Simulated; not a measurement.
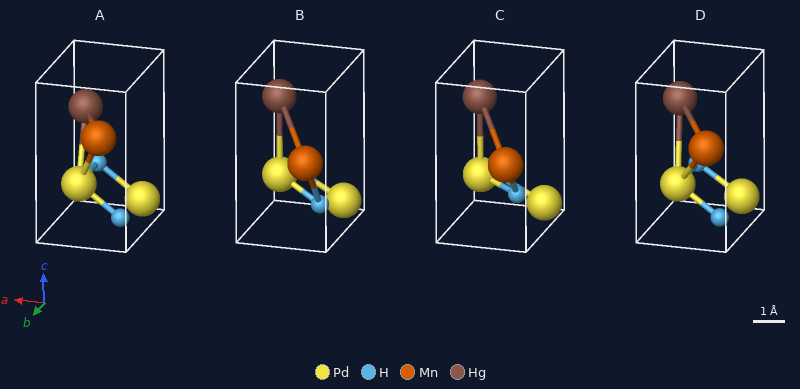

4 geometries from one relaxation of an interface cell of composition MnHgH2Pd2, in shuffled order. The picture is a ball-and-stick view of the cell of the calculation, seen from a free direction.

The start is a stack structure.

Theory: DFT, PAW plane waves, PBE+U. Settings: plane-wave cutoff 420 eV; k-point mesh 6 × 4 × 3; occupations cold; smearing width 0.02 eV; mesh shifted by (0.5, 0.5, 0); collinear spin; U = 1.91 eV on Mn d; atoms relaxed in a fixed cell; force threshold 0.03 eV/Å; at most 40 steps.

**Put them in the order of the run, from the start to the converged end.**

A, D, B, C. They are steps 0, 3, 7, 12, at +2.163 eV per cell of the calculation, +0.640 eV per cell of the calculation, +63.9 meV per cell of the calculation relative to the last. The energy falls by 2.163 eV per cell of the calculation in 11 accepted moves (12 points after the start). The largest force component goes from 3 to 0.03 eV/Å. 1 step only repeated the SCF at the same geometry. The largest move is that of the Mn atom, 1.03 Å roughly along [−1 1 −1]. By element the largest moves are Mn 1.03 Å, H 0.88 Å, Pd 0.77 Å, Hg 0.74 Å. The cell doesn't change. Near-neighbour distances that change, for instance: Hg–Pd 4.045 → 2.912 Å, H–Mn 3.159 → 2.037 Å, Hg–Pd 3.997 → 2.892 Å, Hg–Mn 2.310 → 3.029 Å. Among the angles between lasting bonds that change: H–Pd–Mn 160.8° → 94.5°, H–Pd–Mn 71.1° → 136.3°, Pd–Mn–Hg 108.8° → 60.4°.

Limits of the set-up: the k-point mesh is coarse for a cell with partly filled bands.

Timing: the run behind this (6 atoms in its input) took 3.7 min on 2 threads of Arm Neoverse V2, with a peak memory of 0.54 GiB. Launch command: `dft run input.yaml --threads 2 --pin off --max-ram 4096MiB --backend cpu --events-out ev --progress --plain --runs-dir out`. The host was shared with other jobs. The program was a development build.
